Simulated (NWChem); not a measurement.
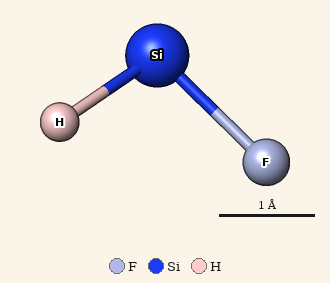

*The input geometry (ball-and-stick view, seen at a tilt).*

**Excited-state calculation, with input and output: SiHF (part 1 of 4)**

- system: SiHF
- method: TDDFT (RPBE)/jorge-DZP, RKS (NWChem 7.3.0)

The geometry comes from this level: PBE0-D4/def2-TZVP.

The program's output
```
Northwest Computational Chemistry Package (NWChem) 7.3.0
             --------------------------------------------------------

           Job information
           ---------------

    nwchem branch   = 7.3.0
    use scalapack   = T
    input           = fhsi.nw
    prefix          = fhsi.
    data base       = ./fhsi.db
    status          = startup
    nproc           =        1

           Memory information
           ------------------

    heap     =     72089600 doubles =      550.0 Mbytes
    stack    =     72089597 doubles =      550.0 Mbytes
    global   =    144179200 doubles =     1100.0 Mbytes (distinct from heap & stack)
    total    =    288358397 doubles =     2200.0 Mbytes
    verify   = yes
    hardfail = no

           Directory information
           ---------------------

  0 permanent = .
  0 scratch   = .

                                NWChem Input Module
                                -------------------

 Scaling coordinates for geometry "geometry" by  1.889725989
 (inverse scale =  0.529177249)

                             Geometry "geometry" -> ""
                             -------------------------

 Output coordinates in angstroms (scale by  1.889725989 to convert to a.u.)

  No.       Tag          Charge          X              Y              Z
 ---- ---------------- ---------- -------------- -------------- --------------
    1 F                    9.0000    -1.09020000     0.02440000    -0.60230000
    2 Si                  14.0000     0.18680000     0.62940000     0.17380000
    3 H                    1.0000     0.89240000    -0.71860000     0.41530000

      Atomic Mass
      -----------

      F                 18.998400
      Si                27.976930
      H                  1.007825

 Effective nuclear repulsion energy (a.u.)      48.1945788398

            Nuclear Dipole moment (a.u.)
            ----------------------------
        X                 Y               Z
 ---------------- ---------------- ----------------
   -11.9132105772    15.7085362527    -4.8607531878

            XYZ format geometry
            -------------------
     3
 geometry
 F                    -1.09020000     0.02440000    -0.60230000
 Si                    0.18680000     0.62940000     0.17380000
 H                     0.89240000    -0.71860000     0.41530000

 ==============================================================================
                                internuclear distances
 ------------------------------------------------------------------------------
       center one      |      center two      | atomic units |  angstroms
 ------------------------------------------------------------------------------
    2 Si               |   1 F                |     3.04656  |     1.61217
    3 H                |   2 Si               |     2.91122  |     1.54055
 ------------------------------------------------------------------------------
                         number of included internuclear distances:          2
 ==============================================================================

 ==============================================================================
                                 internuclear angles
 ------------------------------------------------------------------------------
        center 1       |       center 2       |       center 3       |  degrees
 ------------------------------------------------------------------------------
    1 F                |   2 Si               |   3 H                |    96.31
 ------------------------------------------------------------------------------
                            number of included internuclear angles:          1
 ==============================================================================

 Summary of "ao basis" -> "" (spherical)
 ------------------------------------------------------------------------------
       Tag                 Description            Shells   Functions and Types
 ---------------- ------------------------------  ------  ---------------------
 *                         jorge-DZP                  on all atoms

  pbe96 is a nonlocal functional; adding pw91lda local functional.

                                 NWChem DFT Module
                                 -----------------

                      Basis "ao basis" -> "ao basis" (spherical)
                      -----
  [basis functions not shown]

 Summary of "ao basis" -> "ao basis" (spherical)
 ------------------------------------------------------------------------------
       Tag                 Description            Shells   Functions and Types
 ---------------- ------------------------------  ------  ---------------------
 F                         jorge-DZP                 7       15   4s2p1d
 Si                        jorge-DZP                12       24   7s4p1d
 H                         jorge-DZP                 3        5   2s1p

 Summary of "ao basis" -> "ao basis" (spherical)
 ------------------------------------------------------------------------------
       Tag                 Description            Shells   Functions and Types
 ---------------- ------------------------------  ------  ---------------------
 F                         jorge-DZP                 7       15   4s2p1d
 Si                        jorge-DZP                12       24   7s4p1d
 H                         jorge-DZP                 3        5   2s1p

  Caching 1-el integrals

            General Information
            -------------------
          SCF calculation type: DFT
          Wavefunction type:  closed shell.
          No. of atoms     :     3
          No. of electrons :    24
           Alpha electrons :    12
            Beta electrons :    12
          Charge           :     0
          Spin multiplicity:     1
          Use of symmetry is: off; symmetry adaption is: off
          Maximum number of iterations:  50
          This is a Direct SCF calculation.
          AO basis - number of functions:    44
                     number of shells:    22
          Convergence on energy requested:  1.00D-06
          Convergence on density requested:  1.00D-05
          Convergence on gradient requested:  5.00D-04

              XC Information
              --------------
                          RPBE Exchange Functional  1.000
            Perdew 1991 LDA Correlation Functional  1.000 local
           PerdewBurkeErnz. Correlation Functional  1.000 non-local

             Grid Information
             ----------------
          Grid used for XC integration:  fine
          Radial quadrature: Mura-Knowles
          Angular quadrature: Lebedev.
          Tag              B.-S. Rad. Rad. Pts. Rad. Cut. Ang. Pts.
          ---              ---------- --------- --------- ---------
          F                   0.50       70           8.0       590
          Si                  1.10      123           8.0       770
          H                   0.35       60           8.0       590
          Grid pruning is: on
          Number of quadrature shells:   253
          Spatial weights used:  Erf1

          Convergence Information
          -----------------------
          Convergence aids based upon iterative change in
          total energy or number of iterations.
          Levelshifting, if invoked, occurs when the
          HOMO/LUMO gap drops below (HL_TOL):  1.00D-02
          DIIS, if invoked, will attempt to extrapolate
          using up to (NFOCK): 10 stored Fock matrices.

                    Damping( 0%)  Levelshifting(0.5)       DIIS
                  --------------- ------------------- ---------------
          dE  on:    start            ASAP                start
          dE off:    2 iters         50 iters            50 iters

      Screening Tolerance Information
      -------------------------------
          Density screening/tol_rho:  1.00D-10
          AO Gaussian exp screening on grid/accAOfunc:  14
          CD Gaussian exp screening on grid/accCDfunc:  20
          XC Gaussian exp screening on grid/accXCfunc:  20
          Schwarz screening/accCoul:  1.00D-08

      Superposition of Atomic Density Guess
      -------------------------------------

 Sum of atomic energies:        -388.73696580

      Non-variational initial energy
      ------------------------------

 Total energy =    -388.814070
 1-e energy   =    -635.994003
 2-e energy   =     198.985354
 HOMO         =      -0.230914
 LUMO         =      -0.056951

   Time after variat. SCF:      0.1

     ---------------------------------------------
      Total Density - Mulliken Population Analysis
     ---------------------------------------------

    Atom       Charge   Shell Charges
 -----------   ------   -------------------------------------------------------
    1 F    9     9.58   0.96  1.02  0.90  1.04  4.25  1.41  0.00
    2 Si  14    13.22   0.39  0.81  0.69  0.13  1.96  1.05  0.81  5.31  0.70  0.72  0.51  0.13
    3 H    1     1.21   0.74  0.46  0.01
   Time prior to 1st pass:      0.1

 Grid_pts file          = ./fhsi.gridpts.0
 Record size in doubles =  12289        No. of grid_pts per rec  =   3070
 Max. records in memory =     71        Max. recs in file   = *********

           Memory utilization after 1st SCF pass:
           Heap Space remaining (MW):       37.66            37659552
          Stack Space remaining (MW):       72.09            72089228

   convergence    iter        energy       DeltaE   RMS-Dens  Diis-err    time
 ---------------- ----- ----------------- --------- --------- ---------  ------
 d= 0,ls=0.0,diis     1   -389.8474819903 -4.38D+02  3.26D-02  2.15D+00     0.4
 d= 0,ls=0.0,diis     2   -389.4662386547  3.81D-01  3.05D-02  4.53D+00     0.6
 d= 0,ls=0.0,diis     3   -389.8388058802 -3.73D-01  9.92D-03  7.01D-01     0.8
 d= 0,ls=0.0,diis     4   -389.9045903412 -6.58D-02  4.03D-03  7.00D-03     1.0
 d= 0,ls=0.0,diis     5   -389.9053969157 -8.07D-04  1.43D-03  1.68D-03     1.2
  Resetting Diis
 d= 0,ls=0.0,diis     6   -389.9056127236 -2.16D-04  2.76D-04  1.44D-04     1.5
 d= 0,ls=0.0,diis     7   -389.9056322725 -1.95D-05  8.79D-05  3.84D-06     1.7
 d= 0,ls=0.0,diis     8   -389.9056313767  8.96D-07  4.47D-05  1.46D-05     1.9
 d= 0,ls=0.0,diis     9   -389.9056327513 -1.37D-06  1.73D-05  2.50D-07     2.1
 d= 0,ls=0.0,diis    10   -389.9056327995 -4.81D-08  2.27D-06  7.48D-09     2.4

         Total DFT energy =     -389.905632799452
      One electron energy =     -636.808063058206
           Coulomb energy =      230.392015733300
    Exchange-Corr. energy =      -31.684164314393
 Nuclear repulsion energy =       48.194578839848

 Numeric. integr. density =       24.000000073880

     Total iterative time =      2.2s

                       DFT Final Molecular Orbital Analysis
                       ------------------------------------

 Vector    1  Occ=2.000000D+00  E=-6.549332D+01
              MO Center=  1.9D-01,  6.3D-01,  1.7D-01, r^2= 4.7D-03
   Bfn.  Coefficient  Atom+Function         Bfn.  Coefficient  Atom+Function
  ----- ------------  ---------------      ----- ------------  ---------------
    18      0.402778  2 Si s                 17      0.396093  2 Si s
    16      0.245302  2 Si s                 19      0.092387  2 Si s

 Vector    2  Occ=2.000000D+00  E=-2.428663D+01
              MO Center= -1.1D+00,  2.4D-02, -6.0D-01, r^2= 1.2D-02
   Bfn.  Coefficient  Atom+Function         Bfn.  Coefficient  Atom+Function
  ----- ------------  ---------------      ----- ------------  ---------------
     2      0.577014  1 F  s                  1      0.507372  1 F  s

 Vector    3  Occ=2.000000D+00  E=-5.107327D+00
              MO Center=  1.8D-01,  6.3D-01,  1.7D-01, r^2= 1.1D-01
   Bfn.  Coefficient  Atom+Function         Bfn.  Coefficient  Atom+Function
  ----- ------------  ---------------      ----- ------------  ---------------
    20      1.040249  2 Si s                 18     -0.207041  2 Si s
    17     -0.142661  2 Si s                 16     -0.069168  2 Si s
    21      0.051968  2 Si s

 Vector    4  Occ=2.000000D+00  E=-3.516908D+00
              MO Center=  1.9D-01,  6.3D-01,  1.7D-01, r^2= 1.0D-01
   Bfn.  Coefficient  Atom+Function         Bfn.  Coefficient  Atom+Function
  ----- ------------  ---------------      ----- ------------  ---------------
    25      0.773116  2 Si pz                23     -0.429077  2 Si px
    28      0.149356  2 Si pz                24     -0.086090  2 Si py
    26     -0.082892  2 Si px

 Vector    5  Occ=2.000000D+00  E=-3.512050D+00
              MO Center=  1.9D-01,  6.3D-01,  1.7D-01, r^2= 1.0D-01
   Bfn.  Coefficient  Atom+Function         Bfn.  Coefficient  Atom+Function
  ----- ------------  ---------------      ----- ------------  ---------------
    23      0.770813  2 Si px                25      0.435925  2 Si pz
    26      0.147567  2 Si px                28      0.083461  2 Si pz
    24      0.072983  2 Si py

 Vector    6  Occ=2.000000D+00  E=-3.504865D+00
              MO Center=  1.9D-01,  6.3D-01,  1.7D-01, r^2= 1.0D-01
   Bfn.  Coefficient  Atom+Function         Bfn.  Coefficient  Atom+Function
  ----- ------------  ---------------      ----- ------------  ---------------
    24      0.882054  2 Si py                27      0.168337  2 Si py
    23     -0.106051  2 Si px                25      0.039362  2 Si pz

 Vector    7  Occ=2.000000D+00  E=-1.093385D+00
              MO Center= -9.9D-01,  6.8D-02, -5.4D-01, r^2= 3.8D-01
   Bfn.  Coefficient  Atom+Function         Bfn.  Coefficient  Atom+Function
  ----- ------------  ---------------      ----- ------------  ---------------
     4      0.536677  1 F  s                  3      0.513741  1 F  s
     2     -0.235836  1 F  s                  1     -0.127198  1 F  s
    21      0.098128  2 Si s                 20     -0.083647  2 Si s
     5      0.077541  1 F  px                29     -0.055844  2 Si px
     7      0.047028  1 F  pz                23      0.044091  2 Si px

 Vector    8  Occ=2.000000D+00  E=-4.837451D-01
              MO Center= -5.5D-01,  1.0D-01, -2.9D-01, r^2= 1.5D+00
   Bfn.  Coefficient  Atom+Function         Bfn.  Coefficient  Atom+Function
  ----- ------------  ---------------      ----- ------------  ---------------
    21      0.503955  2 Si s                  5      0.424317  1 F  px
    20     -0.347961  2 Si s                  7      0.253458  1 F  pz
     4     -0.208666  1 F  s                  8      0.163157  1 F  px
     6      0.161321  1 F  py                40      0.142523  3 H  s
     3     -0.141798  1 F  s                 10      0.097145  1 F  pz
```

Timing: the NWChem run behind this (3 atoms in its input) took 13 s on one thread of Intel Xeon Platinum 8488C (Sapphire Rapids). The command was `nwchem fhsi.nw > fhsi.out`. The host was shared with other jobs, which can slow a run.
